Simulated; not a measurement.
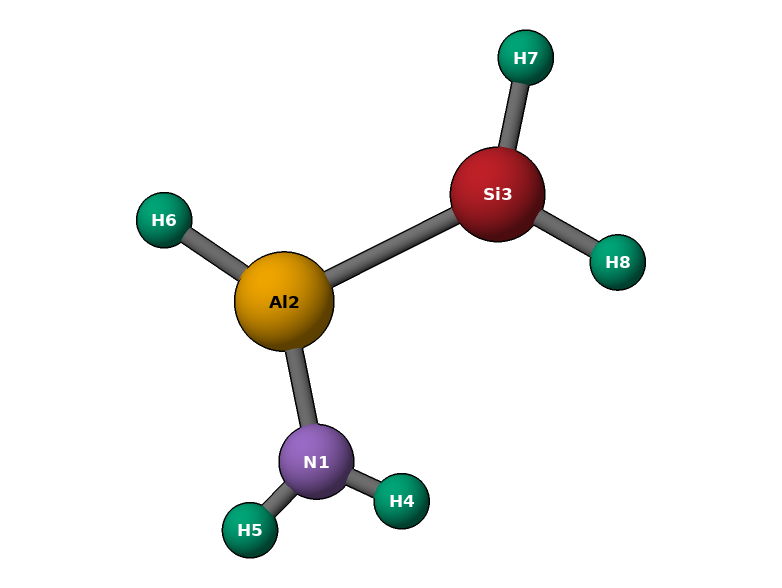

The questions are on Mulliken charges. State: charge +1, singlet. The computed structure is the end point of a PBE0-D4/def2-TZVP optimisation. No frequency run is at hand to confirm it as a minimum. Properties computed with RKS PBE0-D4/def2-TZVP.

Q: Which atom carries the highest charge (most positive or least negative)?

A: Al2 (0.54 e).

Q: And the lowest?

A: N1 (−0.57 e).

Give the Mulliken charges atom by atom.

```csv
atom,value (e)
N1,−0.57
Al2,0.54
Si3,0.25
H4,0.27
H5,0.28
H6,0.01
H7,0.11
H8,0.11
```

Mulliken values depend strongly on the basis set and can even reverse the polarity of a bond.

Run time: the PBE0-D4/def2-TZVP relaxation behind this (8 atoms in its input) took 30 s (wall time) on 2 threads of Arm Neoverse V1. The host was shared, and the program was a development build.
